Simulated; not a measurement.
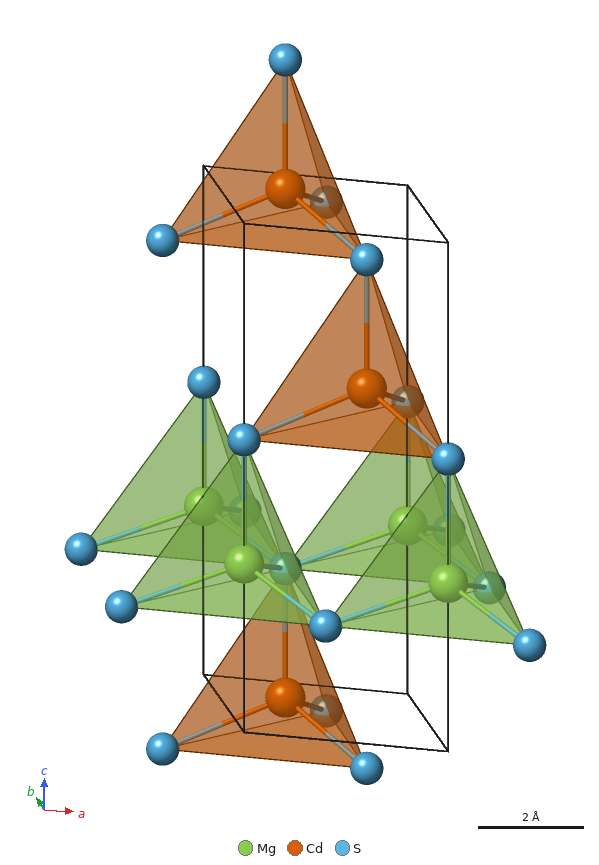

Polyhedral drawing of the structure, looking slightly off an axis. One conventional unit cell is framed, with atoms on its boundary repeated. Some atoms of the next cells are drawn as well.

MgCd$_{2}$S$_{3}$, space group P3m1 (No. 156), a = 4.139 Å, b = 4.139 Å, c = 10.121 Å, α = 90.00°, β = 90.00°, γ = 120.00°. The starting point was a structure type filled with these elements by a generator (whether the compound takes this form wasn't checked). Earlier steps of the study, as a rule a relaxation of our own, may have changed the cell and positions, so they can lie some per cent off the listed ones. It was the input of a calculation with the program.

This one geometry was computed with an electronic-structure code (DFT, plane waves, PAW) at three levels of theory: HSE06, PBE and LDA.

### Which level gives the highest pressure at this volume, and what does that say about its equilibrium volume?

Highest: PBE (0.0 GPa), which points to the largest equilibrium volume. Lowest, with the smallest volume: LDA (-4.3 GPa). Levels within 0.5 GPa of each other can't be told apart.

### How does the band gap change with the level of theory?

LDA: a gap of 1.26 eV, direct; PBE: a gap of 1.53 eV, direct; HSE06: a gap of 2.54 eV, direct.

### Collect the results in a table.

| level | cutoff (eV) | k-mesh of the run's cell | gap (eV) | pressure (GPa) |
| --- | --- | --- | --- | --- |
| HSE06 | 420 | 6×6×2 | 2.54 | -1.1 |
| PBE | 420 | 12×12×4 | 1.53 | 0.0 |
| LDA | 420 | 12×12×4 | 1.26 | -4.3 |

Gaps are taken on the k-mesh, the band path or extra points of each run.

Wall-clock times with 6 atoms in the input: LDA single point, 36 s; PBE single point, 36 s; HSE06 single point, 3.9 min. They ran on 4 threads of Intel Xeon 6975P-C (Granite Rapids). Launch command: `dft run input.yaml --threads 4 --pin off --max-ram 8192MiB --backend cpu --events-out ev --progress --plain --runs-dir out`. This isn't a like-for-like benchmark. The hosts were shared, and the program was a development build.
